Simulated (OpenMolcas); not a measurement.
**How methods differ on AlGeH4F (SMILES [F][AlH][GeH3])**

AlGeH4F: 7 atoms, total charge 0, spin state singlet. SMILES: `[F][AlH][GeH3]`. The shape is that of a PBE0-D4/def2-TZVP optimisation.

Quantity: the dipole moment, in D. The values are calculated.

| level | kind | program | value (D) | CPU time |
| --- | --- | --- | --- | --- |
| BLYP/def2-SVPD | GGA | OpenMolcas | 1.28 | 62 s |
| PBE/def2-SVPD | GGA | OpenMolcas | 1.31 | 61 s |
| revPBE/def2-SVPD | GGA | OpenMolcas | 1.27 | 63 s |
| M06-L/def2-SVPD | meta-GGA | OpenMolcas | 1.36 | 73 s |
| r2SCAN/def2-SVPD | meta-GGA | OpenMolcas | 1.28 | 71 s |
| B3LYP/def2-SVPD | global hybrid | OpenMolcas | 1.35 | 61 s |
| M06-2X/def2-SVPD | hybrid meta-GGA | OpenMolcas | 1.38 | 69 s |
| PBE0/def2-SVPD | global hybrid | OpenMolcas | 1.38 | 60 s |

All-electron rows without a relativistic Hamiltonian named are non-relativistic. The values span 1.27 to 1.38 D. Magnitudes only. Times are those of the runs behind each value, whatever else they computed, on shared processors: orders of magnitude only.

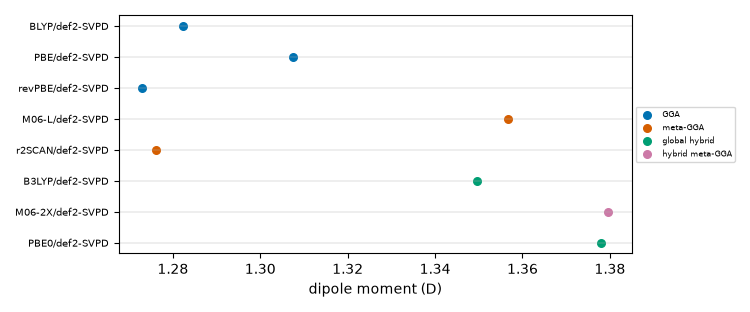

The values of the table, level by level.

Hardware for the timed runs behind this: one thread of AMD EPYC 7R43 (Zen 3). The hosts were shared with other jobs.
